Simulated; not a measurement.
# ZnBr2 (model cell, started as fluorite): phonon inputs changed

Wanted: the effect of changed and faulty phonon settings on ZnBr2 (model cell, started as fluorite).

Method: DFT PBE, scalar-relativistic, plane waves, PAW.

The structure was built from a prototype and need not be the compound's stable phase.

### Step 1. Set-up

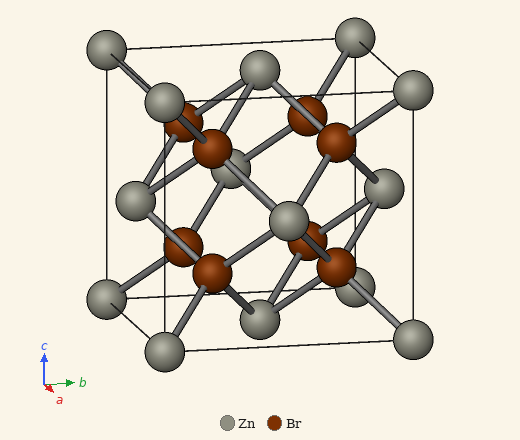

Start, viewed slightly off an axis; zinc grey, bromine brown. This picture shows the conventional cell, with its axes. Some periodic images of atoms are drawn too.

Structure file:

```cif
data_structure
_symmetry_space_group_name_H-M 'P 1'
_symmetry_Int_Tables_number 1
_cell_length_a 4.7795
_cell_length_b 4.7795
_cell_length_c 4.7795
_cell_angle_alpha 60.000
_cell_angle_beta 60.000
_cell_angle_gamma 60.000
_cell_volume 77.20
loop_
_atom_site_label
_atom_site_type_symbol
_atom_site_fract_x
_atom_site_fract_y
_atom_site_fract_z
_atom_site_occupancy
Zn1 Zn 0.00000 0.00000 0.00000 1
Br2 Br 0.25000 0.25000 0.25000 1
Br3 Br 0.75000 0.75000 0.75000 1
```

### Step 2. Zone-centre response

The cell comes from relaxations at this level that are not shown. The zone centre comes first: it holds the modes that light can see, as far as symmetry allows. No field response is asked, since the mesh shows no gap.

File input.yaml:

```yaml
crystal:
  lattice:
    - [0.0, 3.3795944812, 3.3795944812]
    - [3.3795944812, 0.0, 3.3795944812]
    - [3.3795944812, 3.3795944812, 0.0]
  atoms:
    - { symbol: Zn, position: [0.0, 0.0, 0.0] }
    - { symbol: Br, position: [0.25, 0.25, 0.25] }
    - { symbol: Br, position: [0.75, 0.75, 0.75] }
kpoints:
  mp_grid: { grid: [12, 12, 12] }
hamiltonian:
  xc: pbe
scf:
  occupations: { method: methfessel_paxton, width: 0.15 }
output:
  eigenvalues: true
phonons:
  method: dfpt
```

Started as:

```console
> dft run input.yaml --threads 4 --pin off --max-ram 7168MiB --backend cpu --events-out ev --progress --plain --runs-dir out
```

Numbers of over 12 decimals in the logs are rounded to 6 here.

The program printed:

```text
zone centre: on kpoints.mp_grid the ground state, and the responses unless they are solved on pairs of k-points, stand on 163 of the mesh's 1728 k-points, reduced under 8 symmetry operations, with k and −k counted as one. Each operation leaves every solved displacement unchanged or reverses it
Engine: dft, aarch64-unknown-linux-gnu
Pseudopotentials: kind: paw
Pseudopotential: Zn, paw, valence charge 12, recommended cutoff 420 eV (normal), Zn.paw
Pseudopotential: Br, paw, valence charge 7, recommended cutoff 420 eV (normal), Br.paw
Functional definition: PBE
  parameter kappa = 0.804
  parameter beta = 0.066725
  exchange = pbe_x(kappa = kappa, mu = beta*pi^2/3)
  correlation = pbe_c(beta = beta)
Crystal: 3 atoms, lattice volume = 77.201 Å³
Basis set: ecut = 420 eV, 1459 PW (Γ), exchange–correlation on 64×64×64 points (8 copies of the dense FFT grid, shifted against one another)
Bands: 17, of which v1, the nominal top of the filled ones, is band 13 counted from 1 (12 counted from 0)
Symmetry: 48 space group operations
k-points: 163 of 1728 (irreducible under 8 space group operations, time reversal used)
Non-local potential: Zn, projectors of the file, l = 0: 2, l = 1: 2, l = 2: 3, l = 3: 1
Non-local potential: Br, projectors of the file, l = 0: 2, l = 1: 2, l = 2: 2
PAW form: soft (Blöchl's): semilocal exchange-correlation on the pseudo side does not see the compensation charge
PAW one-centre angular grid: Zn, 590 points (default); XC on 64 Gauss nodes
PAW one-centre angular grid: Br, 110 points (default); XC on 64 Gauss nodes
Initial density: superposition of atomic densities (neutral atoms: chi_scale 0, normalization atom), corrected by the library's trained network
Initial wavefunctions: pseudopotential atomic-orbital guess
Functional: x = pbe(κ = 0.804, μ = 0.219515), c = pbe(β = 0.066725)
SCF iter   1: F=—  HF=-8886.328439 eV  |F-HF|=—  |Δ(HF+E_count)|=         —  Δρ=2.68e-3  dr2=4.49e-3  ethr=1.77e-3  ⟨swp⟩=5.7  Hψ=14422  notcnv=0
preconditioner: auto → none  [insulator: Δε(μ)=0.154 eV  Ē_g=10.843 eV  σ=0.150 eV  W_gap=0.64  n_scr=14 (ndim 8)  ℏωp=21.5 eV  f_vac=0.061  D(μ)=0.24/eV (n_scr^D=0)  ε∞_Penn≈4.9]
SCF iter   2: F=—  HF=-8886.327165 eV  |F-HF|=—  |Δ(HF+E_count)|=   1.27e-3  S|Δr|=    0.00e0  Δρ=5.93e-4  dr2=3.73e-4  ethr=1.73e-5  ⟨swp⟩=2.2  Hψ=6389  notcnv=0
SCF iter   3: F=—  HF=-8886.327062 eV  |F-HF|=—  |Δ(HF+E_count)|=   1.03e-4  S|Δr|=    0.00e0  Δρ=2.77e-4  dr2=5.18e-5  ethr=1.43e-6  ⟨swp⟩=2.6  Hψ=5311  notcnv=0
SCF iter   4: F=—  HF=-8886.327136 eV  |F-HF|=—  |Δ(HF+E_count)|=   7.38e-5  S|Δr|=    0.00e0  Δρ=1.67e-4  dr2=3.39e-5  ethr=1.99e-7  ⟨swp⟩=2.0  Hψ=4592  notcnv=0
SCF iter   5: F=—  HF=-8886.327125 eV  |F-HF|=—  |Δ(HF+E_count)|=   1.13e-5  S|Δr|=    0.00e0  Δρ=5.24e-5  dr2=2.42e-6  ethr=1.30e-7  ⟨swp⟩=2.7  Hψ=4502  notcnv=0
SCF iter   6: F=—  HF=-8886.327126 eV  |F-HF|=—  |Δ(HF+E_count)|=   1.31e-6  S|Δr|=    0.00e0  Δρ=1.20e-5  dr2=2.14e-7  ethr=9.32e-9  ⟨swp⟩=2.3  Hψ=4786  notcnv=0
SCF iter   7: F=—  HF=-8886.327126 eV  |F-HF|=—  |Δ(HF+E_count)|=   1.06e-8  S|Δr|=    0.00e0  Δρ=6.87e-6  dr2=6.00e-8  ethr=8.22e-10  ⟨swp⟩=2.7  Hψ=4318  notcnv=0
SCF iter   8: F=—  HF=-8886.327126 eV  |F-HF|=—  |Δ(HF+E_count)|=   1.56e-8  S|Δr|=    0.00e0  Δρ=1.20e-6  dr2=1.70e-9  ethr=2.31e-10  ⟨swp⟩=2.8  Hψ=4877  notcnv=0
SCF iter   9: F=—  HF=-8886.327126 eV  |F-HF|=—  |Δ(HF+E_count)|=  5.18e-10  S|Δr|=    0.00e0  Δρ=1.67e-7  dr2=3.31e-11  ethr=6.53e-12  ⟨swp⟩=2.6  Hψ=4945  notcnv=0
SCF iter  10: F=-8886.327126 eV  HF=-8886.327126 eV  |F-HF|=7.28e-12  |Δ(HF+E_count)|=  1.64e-11  S|Δr|=    0.00e0  Δρ=5.19e-9  dr2=2.68e-14  ethr=1.00e-12  ⟨swp⟩=6.4  Hψ=14047  notcnv=0
SCF 1 converged in 10 iterations: F = -8886.327126 eV  dr2 = 2.68e-14
  greatest PAW one-centre occupation: 0.989 electrons in one spin orbital (limit 2), on the Zn atom at site 0 (counted from 0), in its partial waves of l = 2
DFPT response loops at Γ: preconditioner auto → Kerker (q_TF=auto, 2.276 Å⁻¹) (partly filled bands, converged f_vac=0.063); β = 1.00, the filter's whole step (`scf.mixing.beta` (0.50) is not read by the response loops under this deck's `scf.mixing.preconditioner`; to damp them name `kerker` or `kerker_dos`, under which they read `scf.mixing.beta`, and type it under 1.00, their step now; both keys bind the ground state too); Broyden in place of MSR1
SCF converged after 10 iterations
Stability not checked: this state was not tested for a lower state beside it, because cold or Methfessel-Paxton smearing, or corrected tetrahedra, fill the levels in a way that the test cannot read (fill_not_monotonic; see scf.lower_state_search)
Free energy (F): -8886.327126 eV
Harris-Foulkes:  -8886.327126 eV  (|F-HF|=7.28e-12)
Internal energy: -8886.329166 eV  (E = F + TS)
E sigma→0 (E₀):  -8886.327636 eV
Entropy (-TS):   0.002040 eV (0.680 meV/atom)
Fermi energy:    4.538012 eV
Step filling:    the computed levels leave a gap of 0.0000 eV = 0.0 smearing widths at the electron count; against every level under it full and every level over it empty, smearing changes F+E_penalty+E_count by +0.791 meV and its σ→0 estimate by +0.281 meV
--- Per-component energies (eV) ---
  E_band       = -34.614659
  E_kinetic    = 395.634556
  E_local      = -2434.370275  (includes V_loc(G=0)·N_el)
  E_nonlocal   = 760.681983
  E_hartree    = 964.544798
  E_xc         = -662.481503
  E_vxc        = -254.369739  (∫ρ·V_xc dr)
  E_paw        = -6327.698831  (= ΣΔE_a)
  E_vpaw       = -431.280370  (= ΣTr[D̂ρ^β])
  E_aug_tail   = -0.000411  (compensation charges beyond the density's cutoff)
  E_ewald      = -1582.639484
  E_smearing   = 0.002040  (= −TS)
  E_closure    = 0.000000  (closes the sum)
  Σ components = -8886.327126   (vs F -8886.327126, Δ=0.00e0)
--- Band table (eV; the first three rows and the last of 163) ---
  k-point 0: bands = [... 9 lower, 1.8792, 3.4241, 3.4241, 3.4241, 4.0783, 8.7182, 8.7182, 8.7182]
  k-point 1: bands = [... 9 lower, 1.8765, 2.9364, 3.3690, 3.3690, 4.6535, 8.7646, 8.8171, 8.8171]
  k-point 2: bands = [... 9 lower, 1.8730, 2.4386, 3.2188, 3.2188, 5.4155, 8.9890, 9.1043, 9.1043]
  k-point 162: bands = [... 9 lower, 2.0945, 2.0945, 4.3309, 4.3703, 6.2067, 10.3599, 11.0918, 11.0918]
--- Phonons (Γ-DFPT): 2 representative perturbations + reference, on 163 of 1728 k-points (Σ response iterations 7) ---
  k mesh reduced under 8 symmetry operations, with k and −k counted as one. Each operation leaves every solved displacement unchanged or reverses it
  ASR residual: 2.056e-5 → 0.000e0 eV/Å²; symmetrization residual: 9.956e-7 eV/Å²
  ASR residual per site (eV/Å²): 1.01e-5 2.06e-5 2.06e-5
  Γ frequencies (cm⁻¹): -76.51 -76.51 -76.51 0.00 0.00 0.00 112.21 112.21 112.21
  non-analytic LO–TO correction: not included (Born effective charges unavailable; polar crystals: no LO–TO splitting at Γ)
```

Run time: 18 s. Hardware: 4 threads of Arm Neoverse V2, shared host; peak memory 0.9 GiB.

The column dr2 measures how far the density is from self-consistency, as an energy; F and HF (Harris–Foulkes) agree once it is small.

Numbers from this step:

| Quantity | Value |
| --- | --- |
| volume per atom | 25.73 Å³ |
| gap on the k-mesh | 0 eV |
| sum-rule residual before enforcement | 2.06e-5 eV/Å² |
| point group | m-3m |
| highest optical mode at the zone centre (no LO-TO term) | 112.2 cm⁻¹ |
| lowest optical zone-centre mode | -76.51 cm⁻¹ |

Patterns of degenerate modes are one choice out of their space. Modes at Γ, with each element's share of the kinetic energy (negative means imaginary):

| mode | frequency (cm⁻¹) | symmetry | Zn % | Br % |
| --- | --- | --- | --- | --- |
| 1 | -76.5 | T1u | 71 | 29 |
| 2 | -76.5 | T1u | 71 | 29 |
| 3 | -76.5 | T1u | 71 | 29 |
| 4 | 0.0 | acoustic | 29 | 71 |
| 5 | 0.0 | acoustic | 29 | 71 |
| 6 | 0.0 | acoustic | 29 | 71 |
| 7 | 112.2 | T2g | 0 | 100 |
| 8 | 112.2 | T2g | 0 | 100 |
| 9 | 112.2 | T2g | 0 | 100 |

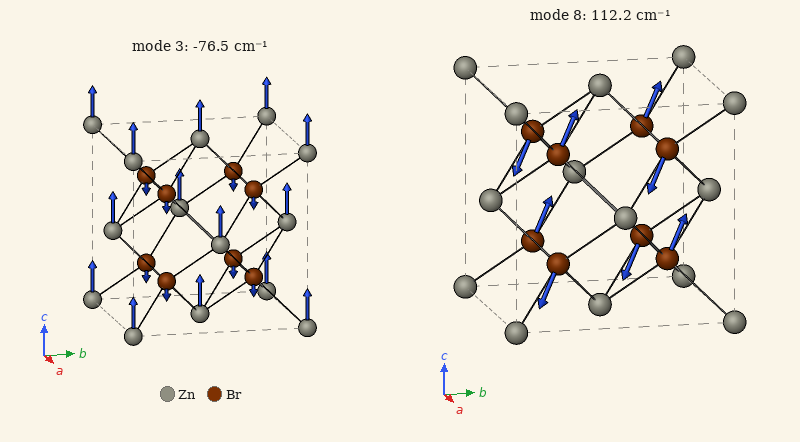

Displacement patterns of modes 3 and 8 at Γ; arrows are exaggerated. Some periodic images of atoms are drawn too.

Before it was imposed, the acoustic sum rule was missed by 2.1e-5 eV/Å². Small misses are needed for a sound result but don't prove that mesh and cutoff are converged. The lowest optical mode is imaginary, 76.5i cm⁻¹, so the energy falls along it.

### Step 3. Response at finite wavevector

Stability and thermal properties need the whole zone. Linear response on a 4×4×4 q mesh gives force constants as far as a supercell of that size would.

Edit input.yaml of step 2 so:

```diff
@@ -19 +19,8 @@
   method: dfpt
+  qmesh: [4, 4, 4]
+  temperatures: { t_max: 1000, t_step: 50 }
+  qpath:
+    path:
+      - [[0.0, 0.0, 0.0], [0.5, 0.0, 0.5], [0.625, 0.25, 0.625]]
+      - [[0.375, 0.375, 0.75], [0.0, 0.0, 0.0], [0.5, 0.5, 0.5], [0.5, 0.25, 0.75], [0.5, 0.0, 0.5]]
+    npoints: 10
```

The program printed:

```text
Warning: phonons: the dynamical matrix that this run interpolates holds no multipole term above the dipole-dipole one, and a site of this crystal is no centre of inversion, so its interpolated transverse optical and acoustic branches and sound speeds can stay off near Gamma, and the density of states and the thermodynamics with them. What a run solves at a wave vector of phonons.qpoints, Gamma apart, where the deck admits one, is free of this, and under fd what a larger phonons.supercell samples
[...]
Crystal: 3 atoms, lattice volume = 77.201 Å³
Basis set: ecut = 420 eV, 1459 PW (Γ), exchange–correlation on 64×64×64 points (8 copies of the dense FFT grid, shifted against one another)
Bands: 17, of which v1, the nominal top of the filled ones, is band 13 counted from 1 (12 counted from 0)
Symmetry: 48 space group operations
k-points: 72 of 1728
[...]
SCF iter   1: F=—  HF=-8886.328474 eV  |F-HF|=—  |Δ(HF+E_count)|=         —  Δρ=2.70e-3  dr2=4.55e-3  ethr=1.77e-3  ⟨swp⟩=5.6  Hψ=6353  notcnv=0
[...]
SCF iter  10: F=-8886.327126 eV  HF=-8886.327126 eV  |F-HF|=0.00e0  |Δ(HF+E_count)|=  1.27e-11  S|Δr|=    0.00e0  Δρ=4.85e-9  dr2=2.11e-14  ethr=1.00e-12  ⟨swp⟩=6.3  Hψ=6199  notcnv=0
SCF 1 converged in 10 iterations: F = -8886.327126 eV  dr2 = 2.11e-14
[...]
iter 1 solved again at ethr=2.07e-6 eV; its pass at ethr=3.10e-3 eV (dr2=5.38e-4 eV) is discarded
SCF iter   1: F=—  HF=-8886.327126 eV  |F-HF|=—  |Δ(HF+E_count)|=         —  Δρ=2.90e-6  dr2=2.17e-9  ethr=2.07e-6  ⟨swp⟩=3.2  Hψ=9757  notcnv=0
eigensolver tolerance schedule: the retry pair's looser diagonalisation over-reported the residual by 247718.37 of it (diagonalisation noise at an unbounded share of the residual, at the tolerance the schedule requests for it); recorded, not acted on — ethr = c·dr2/N_el stays at c = 1.0e-1
[...]
SCF iter   2: F=—  HF=-8886.327126 eV  |F-HF|=—  |Δ(HF+E_count)|=   1.50e-7  S|Δr|=    0.00e0  Δρ=2.89e-6  dr2=3.32e-9  ethr=8.36e-12  ⟨swp⟩=4.6  Hψ=4220  notcnv=0
[...]
SCF iter   8: F=-8886.327126 eV  HF=-8886.327126 eV  |F-HF|=0.00e0  |Δ(HF+E_count)|=  3.64e-12  S|Δr|=    0.00e0  Δρ=8.44e-8  dr2=1.87e-12  ethr=1.00e-12  ⟨swp⟩=2.6  Hψ=2428  notcnv=0
SCF 2 converged in 8 iterations: F = -8886.327126 eV  dr2 = 1.87e-12
phonons: the bands overlap, so this run is a metal and interpolates without the dipole-dipole term. If the crystal is really an insulator or semiconductor, its LO-TO splitting is missing
NSCF: frozen V_eff on 72 k-points
[...]
DFPT response loops at q = (0, 0, 0) (fractional): preconditioner auto → Kerker (q_TF=auto, 2.276 Å⁻¹) (partly filled bands, converged f_vac=0.063); β = 1.00, the filter's whole step (`scf.mixing.beta` (0.50) is not read by the response loops under this deck's `scf.mixing.preconditioner`; to damp them name `kerker` or `kerker_dos`, under which they read `scf.mixing.beta`, and type it under 1.00, their step now; both keys bind the ground state too); Broyden in place of MSR1
[...]
SCF converged after 10 iterations
[...]
Free energy (F): -8886.327126 eV
[...]
Internal energy: -8886.329166 eV  (E = F + TS)
E sigma→0 (E₀):  -8886.327636 eV
Entropy (-TS):   0.002040 eV (0.680 meV/atom)
Fermi energy:    4.538012 eV
[...]
--- Band table (eV; the first three rows and the last of 72) ---
  k-point 0: bands = [... 9 lower, 1.8792, 3.4241, 3.4241, 3.4241, 4.0783, 8.7182, 8.7182, 8.7182]
  k-point 1: bands = [... 9 lower, 1.8765, 2.9364, 3.3690, 3.3690, 4.6535, 8.7646, 8.8171, 8.8171]
  k-point 2: bands = [... 9 lower, 1.8730, 2.4386, 3.2188, 3.2188, 5.4155, 8.9890, 9.1043, 9.1043]
  k-point 71: bands = [... 9 lower, 2.0945, 2.0945, 4.3309, 4.3703, 6.2067, 10.3599, 11.0918, 11.0918]
--- Phonons (Γ-DFPT): 2 representative perturbations + reference (Σ response iterations 7) ---
  ASR residual: 1.969e-5 → 0.000e0 eV/Å²; symmetrization residual: 9.958e-7 eV/Å²
  ASR residual per site (eV/Å²): 9.95e-6 1.97e-5 1.97e-5
  Γ frequencies (cm⁻¹): -76.51 -76.51 -76.51 0.00 0.00 0.00 112.21 112.21 112.21
--- Phonons (arbitrary-q DFPT): 8 irreducible q on the 4×4×4 mesh ---
  q = [0.0000, 0.0000, 0.0000] (star 1, of the zone-centre solve; hermiticity 9.49e-7, symmetrization 5.50e-12): -76.51 -76.51 -76.51 -0.00 0.00 0.00 112.21 112.21 112.21
  q = [0.0000, 0.0000, 0.2500] (star 8, 2 solved perturbations on 936 of 1728 k-point pairs; hermiticity 7.46e-7, symmetrization 1.35e-7): -77.67 -77.67 -30.36 51.27 51.27 107.03 109.11 109.11 124.42
[...]
q = [0.0000, 0.2500, 0.2500] (star 6, 4 solved perturbations in 1608 linear systems a pass and spin channel, the states on 510 of 1728 k-point pairs; hermiticity 1.67e-6, symmetrization 2.30e-8): -88.83 -88.83 -59.88 -59.88 -33.30 97.16 130.69 132.18 132.18
[...]
sum rule: each row above includes the acoustic sum rule's correction from the zone centre's row sums; it moved no ω² by more than (0.26 cm⁻¹)²
  mesh force constants: q→R imaginary residual 2.03e-17; ASR residual 1.969e-5 → 0.000e0 eV/Å²; symmetrization residual 1.776e-15 eV/Å²
  interpolated dispersion: 62 rows × 9 modes
  density of states and harmonic sums: on the 16×16×16 q-mesh, interpolated from the force constants of a 4×4×4 supercell (no non-analytic term)
  largest difference from the sums on the solved wave vectors: F 2.55e-2 eV, S 2.97e-5 and C_V 5.79e-6 eV/K
  zero-point energy: 0.032463 eV/cell   skipped modes (ω ≤ 0): 608, of them read as no rigid motion or as one in doubt: 605 (4.216e0 modes/cell left out, lowest -145.49 cm⁻¹)   left out of the sums: 4.69e-1 of the cell's modes: C_V's classical limit lies that fraction below 3 k_B per atom; for a crystal, a wire or a layer, F and S can be off by more, and a phonons.interpolated_qmesh denser along its periods is the remedy for the sampling
```

The job ended after 9.3 min (4 threads; peak memory 4 GiB; 36 min of CPU time).

Numbers from this step:

| Item | Value |
| --- | --- |
| sum-rule residual before enforcement | 1.97e-5 eV/Å² |
| lowest frequency on the path | -145.5 cm⁻¹ |
| highest frequency on the path or at a solved wavevector | 160.9 cm⁻¹ |
| lowest mode on the q mesh (acoustic modes at Γ apart) | -145.5 cm⁻¹ |

Frequencies (cm⁻¹) solved at each irreducible wavevector; negative means imaginary. Frequencies by wavevector, by row:

| q in reciprocal lattice units | star | mode 1 | mode 2 | mode 3 | mode 4 | mode 5 | mode 6 | mode 7 | mode 8 | mode 9 |
| --- | --- | --- | --- | --- | --- | --- | --- | --- | --- | --- |
| 0 0 0 | 1 | -76.5 | -76.5 | -76.5 | 0 | 0 | 0 | 112.2 | 112.2 | 112.2 |
| 0 0 0.25 | 8 | -77.7 | -77.7 | -30.4 | 51.3 | 51.3 | 107 | 109.1 | 109.1 | 124.4 |
| 0 0 -0.5 | 4 | -81.2 | -81.2 | -47.8 | 85.3 | 85.3 | 96.5 | 96.5 | 103.5 | 120.1 |
| 0 0.25 0.25 | 6 | -88.8 | -88.8 | -59.9 | -59.9 | -33.3 | 97.2 | 130.7 | 132.2 | 132.2 |
| 0 0.25 -0.5 | 24 | -105.2 | -84 | -82.9 | -58 | -53.4 | 94.4 | 132.1 | 134.5 | 147.8 |
| 0 0.25 -0.25 | 12 | -101.1 | -76.8 | -76.6 | 33.7 | 57.9 | 86.5 | 108.1 | 122.1 | 145.5 |
| 0 -0.5 -0.5 | 3 | -145.5 | -104.3 | -104.3 | -81 | -81 | 124.8 | 144.4 | 144.4 | 160.9 |
| 0.25 -0.5 -0.25 | 6 | -127.3 | -119.7 | -79.1 | -43.4 | -43.4 | 103.1 | 103.1 | 152.9 | 155.2 |

Symmetry leaves 8 wavevectors to solve. The lowest mode among them, the acoustic zeros apart, lies at q = (0, -0.5, -0.5) and is imaginary, 145.5i cm⁻¹, so the energy falls along it.

(Part 1 of 2 ends here.)

[Logs are printed without paths, hosts, clocks, repeated set-up lines and the standing remarks that a program may print on its own settings, such as how far it seeks lower states.]

[Hosts, paths, dates, database ids (printed as entryN), source tags and the programs' standing remarks are cut or masked in the printed files.]
